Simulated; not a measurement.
# Alloy of GaAs and GaN (1 of 32 As sites exchanged), 64 atoms with displaced atoms, uniform strain +1.6 %

Aim: forces and frontier levels of a cell whose atoms are off their sites, by PBEsol, HSE06 and r²SCAN.

Program: an electronic-structure code, PAW, plane waves. These are calculated values, not measurements.

## Step 1: Starting point

64 atoms (32 Ga, 31 As, 1 N); a = 11.407 Å, b = 11.407 Å, c = 11.407 Å, α = 90.00°, β = 90.00°, γ = 90.00°. All atoms were shaken off their sites by about 0.07 Å along each axis.

Plan of the steps: (2) PBEsol single point at the single k point (¼, ¼, ¼), on 1 × data-centre GPU with 4 threads; (3) HSE06 single point at the single k point (¼, ¼, ¼), on 1 × data-centre GPU with 4 threads; (4) r²SCAN single point at the single k point (¼, ¼, ¼), on 1 × data-centre GPU with 4 threads.

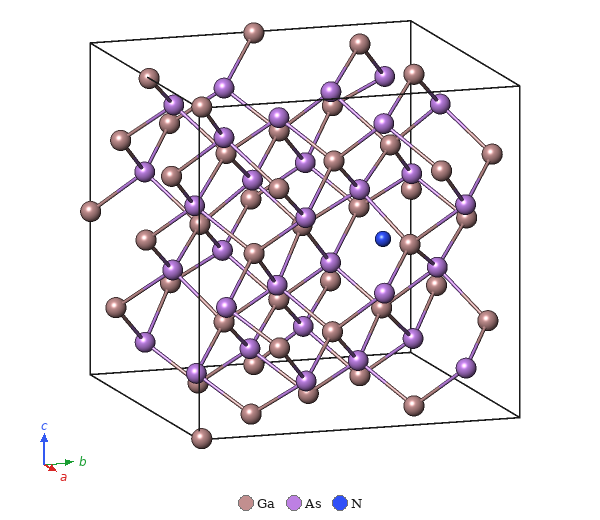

The starting cell, seen slightly off an axis (gallium pink, arsenic purple, nitrogen blue). Atoms on faces are repeated.

## Step 2: PBEsol single point

File in.yaml:

```yaml
crystal:
  lattice:
    - [11.406682, 0.000000, 0.000000]
    - [0.000000, 11.406682, 0.000000]
    - [0.000000, 0.000000, 11.406682]
  atoms:
    - { symbol: Ga, position: [0.988832, 0.011644, 0.000516] }
    - { symbol: Ga, position: [0.008628, 0.998804, 0.493603] }
    - { symbol: Ga, position: [0.004641, 0.508971, 0.997184] }
    - { symbol: Ga, position: [0.006480, 0.499229, 0.497163] }
    - { symbol: Ga, position: [0.502568, 0.013178, 0.990914] }
    - { symbol: Ga, position: [0.502734, 0.003387, 0.504242] }
    - { symbol: Ga, position: [0.506897, 0.508004, 0.008882] }
    - { symbol: Ga, position: [0.493208, 0.492894, 0.513255] }
    - { symbol: Ga, position: [0.248037, 0.252380, 0.006526] }
    - { symbol: Ga, position: [0.253893, 0.255957, 0.485800] }
    - { symbol: Ga, position: [0.257427, 0.753713, 0.996915] }
    - { symbol: Ga, position: [0.247727, 0.754425, 0.503853] }
    - { symbol: Ga, position: [0.746542, 0.248088, 0.010912] }
    - { symbol: Ga, position: [0.749430, 0.256526, 0.495364] }
    - { symbol: Ga, position: [0.753200, 0.753636, 0.003301] }
    - { symbol: Ga, position: [0.746370, 0.743607, 0.489583] }
    - { symbol: Ga, position: [0.238308, 0.999422, 0.248841] }
    - { symbol: Ga, position: [0.258261, 0.007480, 0.756529] }
    - { symbol: Ga, position: [0.253459, 0.502169, 0.243066] }
    - { symbol: Ga, position: [0.248582, 0.505174, 0.750168] }
    - { symbol: Ga, position: [0.745173, 0.986862, 0.243092] }
    - { symbol: Ga, position: [0.742814, 0.001258, 0.743850] }
    - { symbol: Ga, position: [0.741533, 0.503553, 0.241312] }
    - { symbol: Ga, position: [0.744713, 0.507152, 0.756592] }
    - { symbol: Ga, position: [0.999196, 0.250619, 0.260166] }
    - { symbol: Ga, position: [0.997412, 0.248830, 0.740153] }
    - { symbol: Ga, position: [0.009022, 0.746716, 0.234701] }
    - { symbol: Ga, position: [0.997292, 0.756598, 0.759831] }
    - { symbol: Ga, position: [0.502783, 0.246773, 0.241042] }
    - { symbol: Ga, position: [0.496040, 0.255258, 0.747376] }
    - { symbol: Ga, position: [0.496700, 0.740343, 0.249332] }
    - { symbol: Ga, position: [0.510115, 0.762750, 0.742082] }
    - { symbol: As, position: [0.129168, 0.127554, 0.114394] }
    - { symbol: As, position: [0.122978, 0.128477, 0.626673] }
    - { symbol: As, position: [0.134148, 0.618937, 0.130283] }
    - { symbol: As, position: [0.124762, 0.628620, 0.621612] }
    - { symbol: As, position: [0.623510, 0.119223, 0.118292] }
    - { symbol: As, position: [0.619430, 0.115099, 0.623247] }
    - { symbol: As, position: [0.639091, 0.618597, 0.126662] }
    - { symbol: As, position: [0.625095, 0.627895, 0.638864] }
    - { symbol: As, position: [0.374192, 0.371189, 0.127015] }
    - { symbol: As, position: [0.376504, 0.378369, 0.635151] }
    - { symbol: As, position: [0.369159, 0.881446, 0.122363] }
    - { symbol: As, position: [0.380056, 0.873717, 0.622254] }
    - { symbol: As, position: [0.866008, 0.378842, 0.125633] }
    - { symbol: As, position: [0.872097, 0.375418, 0.619651] }
    - { symbol: As, position: [0.872158, 0.875783, 0.132462] }
    - { symbol: As, position: [0.884932, 0.869757, 0.628251] }
    - { symbol: As, position: [0.384952, 0.126599, 0.382645] }
    - { symbol: As, position: [0.378868, 0.131972, 0.878795] }
    - { symbol: As, position: [0.377649, 0.621497, 0.370193] }
    - { symbol: As, position: [0.375100, 0.623388, 0.885042] }
    - { symbol: As, position: [0.879195, 0.125930, 0.366987] }
    - { symbol: As, position: [0.868216, 0.122001, 0.877237] }
    - { symbol: As, position: [0.864233, 0.623859, 0.373814] }
    - { symbol: As, position: [0.862504, 0.622277, 0.884787] }
    - { symbol: As, position: [0.128428, 0.369208, 0.375140] }
    - { symbol: As, position: [0.127285, 0.374307, 0.864018] }
    - { symbol: As, position: [0.113988, 0.879885, 0.862486] }
    - { symbol: As, position: [0.616577, 0.373476, 0.365830] }
    - { symbol: As, position: [0.621342, 0.377354, 0.871838] }
    - { symbol: As, position: [0.629359, 0.868681, 0.389630] }
    - { symbol: As, position: [0.628296, 0.878044, 0.880669] }
    - { symbol: N, position: [0.126837, 0.870384, 0.375876] }
  symmetry: { detect: false }
kpoints:
  mp_grid: { grid: [1, 1, 1], shift: [0.25, 0.25, 0.25] }
hamiltonian:
  xc: pbesol
scf:
  occupations: { method: fermi_dirac, width: 0.01 }
output:
  forces: true
  eigenvalues: true
  stress: true
  populations: true
  eigenstates: { kpoints: [[0.25, 0.25, 0.25]], e_range: [-6.0, 6.0], localisation: true }
```

Standard output:

```text
Pseudopotentials: kind: paw
Functional definition: PBEsol
  exchange = pbesol_x
  correlation = pbesol_c
Crystal: 64 atoms, lattice volume = 1484.151 Å³
Basis set: ecut = 420 eV, 28991 PW (Γ), exchange–correlation on 160×160×160 points (8 copies of the dense FFT grid, shifted against one another)
Bands: 532, of which v1, the nominal top of the filled ones, is band 443 counted from 1 (442 counted from 0)
Symmetry: 1 space group operations
k-points: 1
Non-local potential: Ga, projectors of the file, l = 0: 2, l = 1: 2, l = 2: 3, l = 3: 1
Non-local potential: As, projectors of the file, l = 0: 2, l = 1: 2, l = 2: 3, l = 3: 1
Non-local potential: N, projectors of the file, l = 0: 2, l = 1: 2, l = 2: 1
PAW form: soft (Blöchl's): semilocal exchange-correlation on the pseudo side does not see the compensation charge
PAW frozen core: Ga, regenerated for the run's functional, and the local potential with it (the file was generated under x = pbe(κ = 0.804, μ = 0.2195149727645171), c = pbe(β = 0.06672455060314922))
PAW frozen core: As, regenerated for the run's functional, and the local potential with it (the file was generated under x = pbe(κ = 0.804, μ = 0.2195149727645171), c = pbe(β = 0.06672455060314922))
PAW frozen core: N, regenerated for the run's functional, and the local potential with it (the file was generated under x = pbe(κ = 0.804, μ = 0.2195149727645171), c = pbe(β = 0.06672455060314922))
PAW one-centre angular grid: Ga, 590 points (default); XC on 64 Gauss nodes
PAW one-centre angular grid: As, 590 points (default); XC on 64 Gauss nodes
PAW one-centre angular grid: N, 110 points (default); XC on 64 Gauss nodes
Initial density: superposition of atomic densities (neutral atoms: chi_scale 0, normalization atom), corrected by the library's trained network
Initial wavefunctions: pseudopotential atomic-orbital guess
Functional: x = pbesol(κ = 0.804, μ = 0.12345679012345678), c = pbesol(β = 0.046)
SCF iter   1: F=—  HF=-269376.898797 eV  |F-HF|=—  |Δ(HF+E_count)|=         —  Δρ=4.60e-3  dr2=3.82e-1  ethr=1.77e-3  ⟨swp⟩=6.0  Hψ=2052  notcnv=0
preconditioner: auto → Resta (q_TF=auto, 2.504 Å⁻¹)  ε∞=3.6  [insulator: Δε(μ)=0.938 eV  Ē_g=14.226 eV  σ=0.010 eV  W_gap=1.00  n_scr=388 (ndim 8)  ℏωp=23.1 eV  f_vac=0.094  D(μ)=0.00/eV (n_scr^D=0)  ε∞_Penn≈3.6]
SCF iter   2: F=—  HF=-269376.815022 eV  |F-HF|=—  |Δ(HF+E_count)|=   8.38e-2  Δρ=2.71e-3  dr2=1.63e-1  ethr=4.31e-5  ⟨swp⟩=2.0  Hψ=743  notcnv=0  defer=85
SCF iter   3: F=—  HF=-269376.810995 eV  |F-HF|=—  |Δ(HF+E_count)|=   4.03e-3  Δρ=2.41e-3  dr2=1.36e-1  ethr=1.84e-5  ⟨swp⟩=4.0  Hψ=584  notcnv=0  defer=85
SCF iter   4: F=—  HF=-269376.797402 eV  |F-HF|=—  |Δ(HF+E_count)|=   1.36e-2  Δρ=5.22e-4  dr2=6.24e-3  ethr=1.54e-5  ⟨swp⟩=2.0  Hψ=578  notcnv=0  defer=85
SCF iter   5: F=—  HF=-269376.794719 eV  |F-HF|=—  |Δ(HF+E_count)|=   2.68e-3  Δρ=2.23e-4  dr2=8.47e-4  ethr=7.04e-7  ⟨swp⟩=2.0  Hψ=594  notcnv=0  defer=85
SCF iter   6: F=—  HF=-269376.795198 eV  |F-HF|=—  |Δ(HF+E_count)|=   4.79e-4  Δρ=8.32e-5  dr2=1.33e-4  ethr=9.56e-8  ⟨swp⟩=2.0  Hψ=735  notcnv=0  defer=85
SCF iter   7: F=—  HF=-269376.798039 eV  |F-HF|=—  |Δ(HF+E_count)|=   2.84e-3  Δρ=3.04e-5  dr2=1.25e-5  ethr=1.50e-8  ⟨swp⟩=2.0  Hψ=820  notcnv=0  defer=85
SCF iter   8: F=—  HF=-269376.798086 eV  |F-HF|=—  |Δ(HF+E_count)|=   4.77e-5  Δρ=6.67e-6  dr2=1.03e-6  ethr=1.41e-9  ⟨swp⟩=2.0  Hψ=812  notcnv=0  defer=85
SCF iter   9: F=—  HF=-269376.798087 eV  |F-HF|=—  |Δ(HF+E_count)|=   1.68e-7  Δρ=2.86e-6  dr2=1.68e-7  ethr=1.16e-10  ⟨swp⟩=2.0  Hψ=887  notcnv=0  defer=85
SCF iter  10: F=-269376.798087 eV  HF=-269376.798087 eV  |F-HF|=1.15e-8  |Δ(HF+E_count)|=   8.46e-8  Δρ=1.18e-6  dr2=2.31e-8  ethr=1.13e-11  ⟨swp⟩=9.0  Hψ=2677  notcnv=0
SCF 1 converged in 10 iterations: F = -269376.798087 eV  dr2 = 2.31e-8
NSCF: frozen V_eff on 1 k-points
SCF converged after 10 iterations
Free energy (F): -269376.798087 eV
Harris-Foulkes:  -269376.798087 eV  (|F-HF|=1.15e-8)
Internal energy: -269376.798087 eV  (E = F + TS)
E sigma→0 (E₀):  -269376.798087 eV
Fermi energy:    7.936942 eV
--- Per-component energies (eV) ---
  E_band       = -10276.687345
  E_kinetic    = 7014.297323
  E_local      = -126440.904899  (includes V_loc(G=0)·N_el)
  E_nonlocal   = -7040.544531
  E_hartree    = 63294.501536
  E_xc         = -4676.930619
  E_vxc        = -4373.349669  (∫ρ·V_xc dr)
  E_paw        = -118094.220846  (= ΣΔE_a)
  E_vpaw       = -6025.215032  (= ΣTr[D̂ρ^β])
  E_aug_tail   = -0.003465  (compensation charges beyond the density's cutoff)
  E_ewald      = -83490.595264
  E_core_change = 57.602678  (= ΣΔE_core)
  E_smearing   = -0.000000  (= −TS)
  E_closure    = 0.000000  (closes the sum)
  Σ components = -269376.798087   (vs F -269376.798087, Δ=0.00e0)
--- Forces (eV/Å), atoms counted from 1 ---
  atom   1  Ga     0.63914081    -1.05328329     0.04079849
  atom   2  Ga     0.71759084    -1.26463506    -0.73460207
  atom   3  Ga    -0.23452749    -0.99006871     0.11733794
  atom   4  Ga    -0.67759739     0.10711481    -0.07498696
  atom   5  Ga    -0.38106310    -1.38184065     0.39529266
  atom   6  Ga    -0.42915814    -1.06455151    -0.60207198
  atom   7  Ga    -0.53840725    -0.85583709    -0.57054438
  atom   8  Ga     0.93555079     0.84155840    -0.98309347
  atom   9  Ga     0.40533863     0.61407306    -1.23241993
  atom  10  Ga     0.44681245    -0.69942750     1.90052481
  atom  11  Ga    -1.03570804     0.31034020    -0.10584238
  atom  12  Ga    -0.68038141     0.75770826    -1.93204109
  atom  13  Ga     0.25899624     0.44795434    -1.23521232
  atom  14  Ga    -0.31435888    -0.70218545    -0.32315691
  atom  15  Ga    -0.29723213     0.13746041     0.20253676
  atom  16  Ga     0.84134308    -0.25036295     2.30447243
  atom  17  Ga    -0.21663829    -1.03463818     1.64901114
  atom  18  Ga    -0.54289698    -0.35529860    -0.70958257
  atom  19  Ga     0.37406053    -1.07801296     1.31844718
  atom  20  Ga     0.27754939     0.34450827     0.15178970
  atom  21  Ga    -0.53709929     1.00636808     1.45763927
  atom  22  Ga     1.12472482    -0.72308926     0.43840607
  atom  23  Ga     1.41575362    -1.62784935     2.09342872
  atom  24  Ga     0.42518288    -1.02444734    -0.34775809
  atom  25  Ga     0.18618876     0.39993774    -1.66180922
  atom  26  Ga    -0.56829459     0.08813770     0.81859949
  atom  27  Ga    -0.02699257     0.88345158     2.47351705
  atom  28  Ga    -0.67859613    -1.75690042    -0.68149583
  atom  29  Ga    -0.31954454    -0.41054792     0.52028409
  atom  30  Ga     0.76768824    -0.71659479     0.30228802
  atom  31  Ga     0.68181682     0.98622003    -0.42012699
  atom  32  Ga    -0.71972350    -0.49424579     1.41654124
  atom  33  As    -1.31011054    -0.26793803     1.37840456
  atom  34  As     1.21566107    -0.33200196    -0.86235510
  atom  35  As    -0.42721323     0.95825987    -1.53287468
  atom  36  As    -0.36405209     0.00771382     0.64292680
  atom  37  As     0.18285708    -0.01320506     1.06308899
  atom  38  As     0.64410433     2.08576627     0.29878529
  atom  39  As    -2.05277394     2.42307144    -1.03172686
  atom  40  As     0.11093872    -0.18234565    -1.83833504
  atom  41  As     0.44559043     0.50874348    -0.37323501
  atom  42  As    -1.30799597    -0.42631127    -0.75027432
  atom  43  As     0.90098245    -0.12798789     0.27299411
  atom  44  As    -0.64174212     0.76011984     0.23175780
  atom  45  As     1.35917196    -0.18900245     0.11168147
  atom  46  As     0.00818730     0.65190828     0.56955898
  atom  47  As     1.24527490    -0.33318324    -1.20449281
  atom  48  As    -1.29099189     0.59439635    -1.07835125
  atom  49  As    -0.70662588    -0.23714915    -1.26486556
  atom  50  As    -0.54033601     0.56030711    -0.35818531
  atom  51  As    -0.67038876    -0.17622816     1.20220494
  atom  52  As     0.56696840     0.37759783    -1.15108405
  atom  53  As    -1.02120377    -1.08499699     0.77338555
  atom  54  As    -0.43705038     1.08612738    -0.81770585
  atom  55  As     1.61490778    -0.58907212    -0.87794310
  atom  56  As     1.46479391     0.61125054    -0.67084433
  atom  57  As    -0.19581847     1.43773059    -0.86410315
  atom  58  As    -0.55756410    -0.04505351     0.85949693
  atom  59  As     1.52186509     0.70812022     2.05016156
  atom  60  As     0.32491035     0.41326193     0.77498733
  atom  61  As     0.14535201    -0.36721221     0.83965190
  atom  62  As    -1.36715664     1.11785979    -1.90727100
  atom  63  As    -0.20049355     0.06851041    -0.31331338
  atom  64  N      0.04035805     0.55985820    -0.15837528
  max |Σ_I F_I| component: 7.90e-5 eV/Å
--- Stress (GPa, compression-positive) ---
       -1.179794      -1.167121       0.161465
       -1.167121      -1.145250      -0.886159
        0.161465      -0.886159      -1.557325
  P = ⅓ Tr σ = -1.2941 GPa (-12.941 kbar)
--- Band table (eV) ---
  k-point 0: bands = [... 431 lower levels ..., "6.3734", "6.4691", "6.5167", "6.5508", "6.6040", "6.6430", "6.7216", "6.8249", "6.9434", "7.0082", "7.3204", "7.4677", "8.4062", "8.7388", "8.9741", "9.0595", "9.1821", "9.2068", "9.2650", "9.3694", "9.4274", "9.4722", "9.5456", "9.5954", ... 77 higher levels ...]
--- Löwdin populations: 64 sites ---
  site symbol       q [e]
     0     Ga     12.9468
     1     Ga     12.8239
     2     Ga     12.9459
     3     Ga     12.9395
     4     Ga     12.9585
     5     Ga     12.9543
     6     Ga     12.9569
     7     Ga     12.9469
     8     Ga     12.9520
     9     Ga     12.9518
    10     Ga     12.9636
    11     Ga     12.8038
    12     Ga     12.9653
    13     Ga     12.9435
    14     Ga     12.9505
    15     Ga     12.9605
    16     Ga     12.8220
    17     Ga     12.9426
    18     Ga     12.9521
    19     Ga     12.9620
    20     Ga     12.9364
    21     Ga     12.9622
    22     Ga     12.9800
    23     Ga     12.9511
    24     Ga     12.9543
    25     Ga     12.9561
    26     Ga     12.8087
    27     Ga     12.9551
    28     Ga     12.9578
    29     Ga     12.9502
    30     Ga     12.9501
    31     Ga     12.9489
    32     As     15.0049
    33     As     15.0249
    34     As     14.9839
    35     As     15.0023
    36     As     14.9778
    37     As     15.0006
    38     As     14.9796
    39     As     15.0017
    40     As     14.9985
    41     As     14.9937
    42     As     15.0171
    43     As     14.9993
    44     As     15.0255
    45     As     15.0056
    46     As     14.9783
    47     As     15.0298
    48     As     15.0128
    49     As     14.9866
    50     As     15.0102
    51     As     15.0313
    52     As     15.0162
    53     As     15.0122
    54     As     15.0249
    55     As     14.9905
    56     As     14.9935
    57     As     15.0078
    58     As     15.0249
    59     As     15.0106
    60     As     15.0229
    61     As     15.0027
    62     As     14.9961
    63      N      5.5605
  spilling = 0.001489 (of n_electrons = 886.000000)
```

It took 19 s on 1 × data-centre GPU with 4 threads, shared host; peak host memory 2.1 GiB.

Top filled level 7.468 eV, lowest empty level 8.406 eV: 0.94 eV apart at the single k point (¼, ¼, ¼).

The states next to the gap (eigenstates.tsv), from the top filled level:

| level (eV) | spin | filling | atoms sharing it | main element | its share | largest atom |
| --- | --- | --- | --- | --- | --- | --- |
| -0.52 | both | 2.00 | 43.5 | As | 0.69 | – |
| -0.46 | both | 2.00 | 45.0 | As | 0.66 | – |
| -0.15 | both | 2.00 | 40.0 | As | 0.68 | – |
| 0.00 | both | 2.00 | 45.8 | As | 0.72 | – |
| 0.94 | both | 0.00 | 54.5 | Ga | 0.55 | – |
| 1.27 | both | 0.00 | 44.2 | Ga | 0.50 | – |
| 1.51 | both | 0.00 | 49.9 | Ga | 0.55 | – |

Forces on the displaced atoms, rms: Ga 1.57, As 1.63, N 0.58 eV/Å; the largest is 3.34 eV/Å.

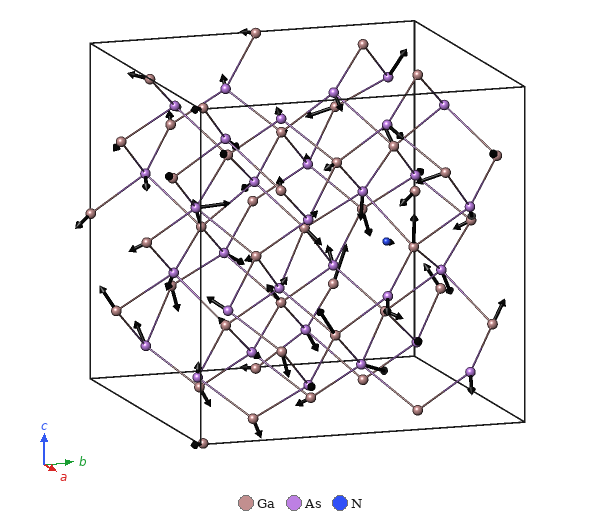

Forces as black arrows, 0.54 Å for 1 eV/Å.

(Part 1 of 3 ends here.)
